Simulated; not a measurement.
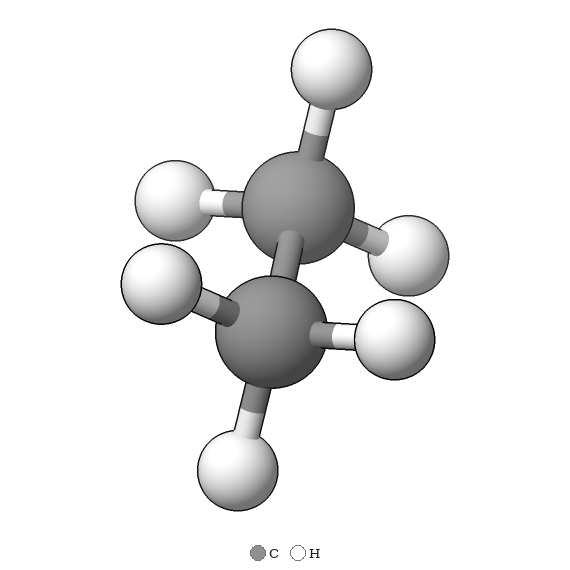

The computed structure is the end point of a PBE0-D4/def2-TZVP optimisation. Method: RKS PBE0-D4/def2-TZVPP.

Computed properties:

The species is C2H6.
- HOMO energy (Kohn–Sham orbital): −9.56 eV
- LUMO energy (Kohn–Sham orbital): 1.43 eV
- HOMO–LUMO gap: 11.00 eV
- dispersion correction: −5.8 kJ/mol

A run of the PBE0-D4/def2-TZVPP calculation behind this (8 atoms in its input) took 0.8 s on 8 threads of Intel Xeon 6975P-C. The host was shared with other jobs. The program was a development build.
